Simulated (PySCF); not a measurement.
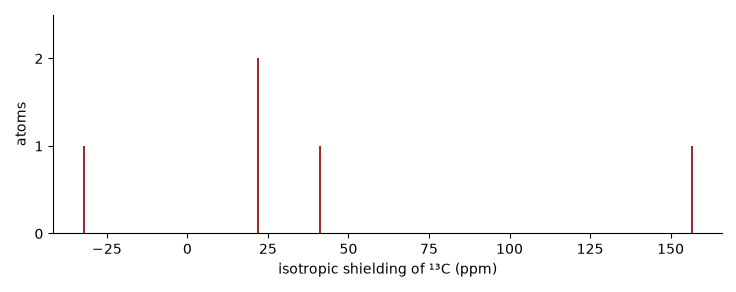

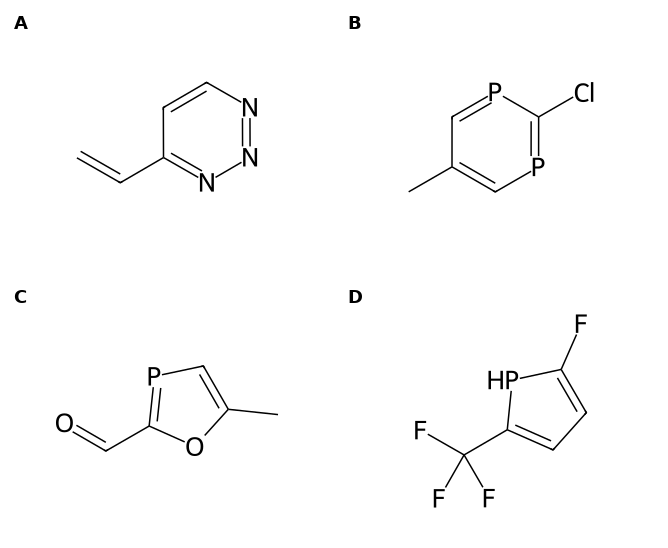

The sticks are computed shieldings of one of the molecules, for one fixed geometry (GFN2-xTB) with near-equal lines merged to their mean. Low shielding means a high chemical shift. Method: GIAO PBE0/pcSseg-1 NMR shielding, non-relativistic, gas phase (PySCF 2.14.0).

Match the spectrum to a structure.

Answer. B, `Cc1cpc(Cl)pc1`. Its 5 C atoms give lines at −32.2, 21.8 (2 atoms), 41.3, 156.5 ppm.

The geometry is semi-empirical. Around P such bond lengths and angles can be off by a tenth of an ångström or more and by several degrees, and values that hang on the shape move with them.

Time and hardware: 4 timed runs behind this (PBE0/pcSseg-1 NMR shielding; inputs of 13 atoms) needed 52 to 94 s of wall time each, on one thread (processor not recorded).
